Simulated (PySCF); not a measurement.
# CH₁₀GeOSSi₂: a tour of settings, part 2 of 2

PySCF 2.14.0. Atoms count from 0. Earlier steps stand in the parts before.

### 5 TDDFT and polarisability: wB97X-D/6-31G

The job: settings as JSON, then the geometry in Å.

```
{"job": {"kind": "uv", "xc": "wB97X-D", "basis": "6-31G", "nstates": 1, "ntriplets": 0, "tda": false, "scf": {"conv": 1e-07}}, "charge": 0, "multiplicity": 1}
C     -3.281268    -0.034379     0.489131
S     -2.554322    -1.707248     0.366206
Ge    -0.417384    -1.185575     0.689870
Si     0.412696     0.447887    -0.798210
O      1.940785     0.775964    -0.407171
Si     3.283151     0.660314     0.501592
H     -4.352536    -0.157173     0.372227
H     -3.064694     0.392980     1.464125
H     -2.893161     0.600624    -0.302664
H      0.243737    -2.551105     0.656778
H     -0.302488    -0.830301     2.176768
H      0.435510    -0.034833    -2.177397
H     -0.307126     1.718809    -0.676160
H      4.085525    -0.403932    -0.094634
H      3.889994     1.982269     0.395442
H      2.873982     0.334641     1.867652
```

Method: TDDFT wB97X-D/6-31G, vertical, gas phase, core orbitals frozen in the response.

What it wrote:

```text
final grid: 124776 points
cycle   1  E = -3172.9089077698  dE = -6.215e-02  |g| = 7.833e-01  |ddm| = 3.621e+00
cycle   2  E = -3172.8595366423  dE =  4.937e-02  |g| = 9.946e-01  |ddm| = 1.662e+00
cycle   3  E = -3173.0476184739  dE = -1.881e-01  |g| = 6.308e-02  |ddm| = 8.841e-01
cycle   4  E = -3173.0487609974  dE = -1.143e-03  |g| = 2.662e-02  |ddm| = 1.442e-01
cycle   5  E = -3173.0490098118  dE = -2.488e-04  |g| = 5.724e-03  |ddm| = 5.178e-02
cycle   6  E = -3173.0490179794  dE = -8.168e-06  |g| = 1.517e-03  |ddm| = 9.142e-03
cycle   7  E = -3173.0490185969  dE = -6.175e-07  |g| = 3.873e-04  |ddm| = 3.052e-03
cycle   8  E = -3173.0490186515  dE = -5.465e-08  |g| = 5.497e-05  |ddm| = 8.518e-04
converged SCF energy = -3173.0490186515

Static polarisability (au): isotropic 96.444, principal 79.364 92.401 117.567

Singlet excitations
state   eV       nm        f      main configurations
  1   4.9764    249.1   0.00735   H->L 0.88
```

Wall time 18 s (1 thread of Arm Neoverse N1, shared host); peak memory 0.63 GiB.

Key values: HOMO -8.32 eV, LUMO 0.91 eV; lowest singlet 4.98 eV.

### 6 Shielding tensors: HSE06/6-31G*

The job, as its differences from that of step 5:

```diff
@@ -1,2 +1,2 @@
-{"job": {"kind": "uv", "xc": "wB97X-D", "basis": "6-31G", "nstates": 1, "ntriplets": 0, "tda": false, "scf": {"conv": 1e-07}}, "charge": 0, "multiplicity": 1}
+{"job": {"kind": "nmr", "xc": "HSE06", "basis": "6-31G*", "pop": true}, "charge": 0, "multiplicity": 1}
 C     -3.281268    -0.034379     0.489131
```

Method: GIAO HSE06/6-31G* NMR shielding, non-relativistic, gas phase.

What it wrote:

```text
coarse grid: 61640 points
cycle   1  E = -3172.3986746997  dE = -1.857e-01  |g| = 8.487e-01  |ddm| = 3.664e+00
cycle   2  E = -3172.0959402604  dE =  3.027e-01  |g| = 1.482e+00  |ddm| = 1.998e+00
cycle   3  E = -3172.5238380890  dE = -4.279e-01  |g| = 1.490e-01  |ddm| = 1.499e+00
cycle   4  E = -3172.5278595379  dE = -4.021e-03  |g| = 5.684e-02  |ddm| = 2.111e-01
cycle   5  E = -3172.5285006749  dE = -6.411e-04  |g| = 1.268e-02  |ddm| = 8.039e-02
cycle   6  E = -3172.5285576215  dE = -5.695e-05  |g| = 1.549e-03  |ddm| = 2.380e-02
cycle   7  E = -3172.5285583860  dE = -7.646e-07  |g| = 4.006e-04  |ddm| = 2.628e-03
final grid: 124776 points
cycle   8  E = -3172.5285859624  dE = -6.452e-08  |g| = 3.736e-04  |ddm| = 1.659e-03
cycle   9  E = -3172.5285859411  dE =  2.132e-08  |g| = 5.325e-04  |ddm| = 9.099e-04
cycle  10  E = -3172.5285859993  dE = -5.822e-08  |g| = 7.193e-05  |ddm| = 5.167e-04
cycle  11  E = -3172.5285860005  dE = -1.171e-09  |g| = 1.295e-05  |ddm| = 7.818e-05
cycle  12  E = -3172.5285860005  dE = -2.683e-11  |g| = 2.183e-06  |ddm| = 1.354e-05
converged SCF energy = -3172.5285860005

GIAO shielding tensors (ppm)
atom      isotropic    diamagn.    paramagn.     s11        s22        s33       span
  0 C      180.003     252.898     -72.896    170.410    172.664    196.934     26.524
  1 S      741.505    1055.910    -314.405    619.572    679.260    925.682    306.110
  2 Ge    1682.331    2761.484   -1079.153   1581.026   1638.376   1827.592    246.566
  3 Si     425.308     881.104    -455.795    375.236    401.880    498.809    123.573
  4 O      340.141     393.705     -53.565    254.583    374.273    391.567    136.984
  5 Si     425.850     881.679    -455.828    392.945    398.638    485.968     93.023
  6 H       30.605      29.597       1.008     24.749     27.593     39.472     14.723
  7 H       30.387      31.126      -0.739     25.148     28.584     37.429     12.281
  8 H       30.564      32.065      -1.501     24.344     29.886     37.461     13.117
  9 H       27.555      30.013      -2.458     20.536     23.147     38.981     18.445
 10 H       27.184      30.893      -3.709     19.644     23.632     38.275     18.631
 11 H       26.555      30.270      -3.715     22.394     26.197     31.075      8.681
 12 H       26.481      31.396      -4.915     21.613     26.977     30.852      9.239
 13 H       27.032      29.275      -2.243     23.393     25.353     32.350      8.957
 14 H       27.092      28.715      -1.623     23.379     25.194     32.704      9.325
 15 H       27.080      30.764      -3.684     22.915     27.060     31.265      8.350
```

It took 76 s on 1 thread of Arm Neoverse N1, shared host; peak memory 0.81 GiB.

Key values: σ C0 180.0, S1 742, Ge2 1682, Si3 425.3, H11 26.52, H13 27.07 ppm (means over like atoms).

### 7 Comparing the runs: NMR shifts

Shifts (ppm) of some atoms, chosen among heavy atoms and hydrogens apart, means over like atoms, with basis size and wall time:

| run | C0 | H11 | H13 | H9 | Si3 | Si5 | O4 | functions | time |
| --- | --- | --- | --- | --- | --- | --- | --- | --- | --- |
| PBE0/pcSseg-1 | 16.9 | 5.75 | 5.03 | 4.82 | -33.4 | -39.2 | -8.8 | 197 | 78 s |
| HSE06/6-31G* | 15.8 | 5.89 | 5.34 | 5.04 | -10.1 | -10.6 | -14.4 | 134 | 76 s |

### 8 Comparing the runs: electronic excitations

Excitations and ground-state properties, with basis size and wall time:

| run | lowest singlet (eV) | brightest (eV) | f | gap (eV) | α (Å³) | μ (D) | functions | time |
| --- | --- | --- | --- | --- | --- | --- | --- | --- |
| PBE0/def2-SVPD | 4.46 | 6.00 | 0.044 | 5.62 | 18.09 | 1.95 | 236 | 96 s |
| wB97X-D/6-31G | 4.98 | 4.98 | 0.007 | 9.24 | 14.29 | 2.44 | 104 | 18 s |

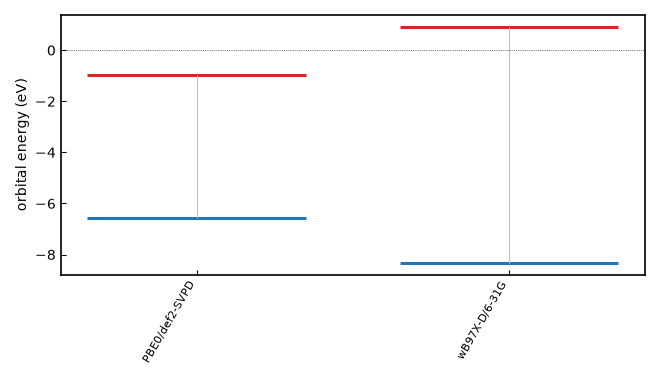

HOMO (blue) and LUMO (red) run by run.

### 9 Outcome

What follows sums up all 2 parts.

```
                                                                  quantity                                            value
                                    13C shifts against TMS (PBE0/pcSseg-1)                                         16.9 ppm
    1H shifts against TMS (PBE0/pcSseg-1, means over atoms taken as alike)                       5.75, 5.03, 4.82, 1.96 ppm
                                    33S shifts against CS2 (PBE0/pcSseg-1)                                         -220 ppm
                                 73Ge shifts against GeMe4 (PBE0/pcSseg-1)                                         -199 ppm
                                   29Si shifts against TMS (PBE0/pcSseg-1)                                 -33.4, -39.2 ppm
                                    17O shifts against H2O (PBE0/pcSseg-1)                                         -8.8 ppm
potential on the surface of density 0.002 e/bohr³, 1st and 99th percentile                               -1.06 V and 1.55 V
                                           lowest singlet (PBE0/def2-SVPD)                      4.46 eV (278 nm), f = 0.007
                                  brightest single state of those computed                      state 5, 6.00 eV, f = 0.044
                                                            lowest triplet                                          4.15 eV
                                                 range of the shift of Si5                               -39.2 to -10.6 ppm
                                               range of the lowest singlet                                  4.46 to 4.98 eV
                                             property runs in this session  5, of which 1 failed and 0 gave unsound results
```

What this shows: Single values in the summary come from the first sound run of each kind (PBE0/pcSseg-1; PBE0/def2-SVPD), which need not be the best level. At PBE0/pcSseg-1: Shielding is most anisotropic at S1 (span 333 ppm, paramagnetic term -334 ppm). By nearest atom (PBE0/pcSseg-1), the HOMO sits on S1 75 % and the LUMO on Si3 14 %; Ge2 14 %. The first singlet state (HOMO→LUMO 0.95) lies at 4.46 eV and is weak; of the 6 states computed, the strongest absorption comes from state 5 at 6.00 eV. The lowest triplet lies 0.30 eV below the lowest singlet (triplets in Tamm-Dancoff, singlets in full TDDFT). Among the atoms with a shift in every run: In ppm, Si5 moves most: its shift spreads over 28.6 ppm, from -39.2 (PBE0/pcSseg-1) to -10.6 (HSE06/6-31G*). The lowest singlet runs from 4.46 eV (PBE0/def2-SVPD) to 4.98 eV (wB97X-D/6-31G), while the orbital gap spans 5.62 to 9.24 eV. The lowest state need not be the same one in every run. The runs solved for a few states only, so the brightest column depends on that window. Spin-orbit coupling is left out, which matters for shieldings and couplings at and beside the heavy atoms.
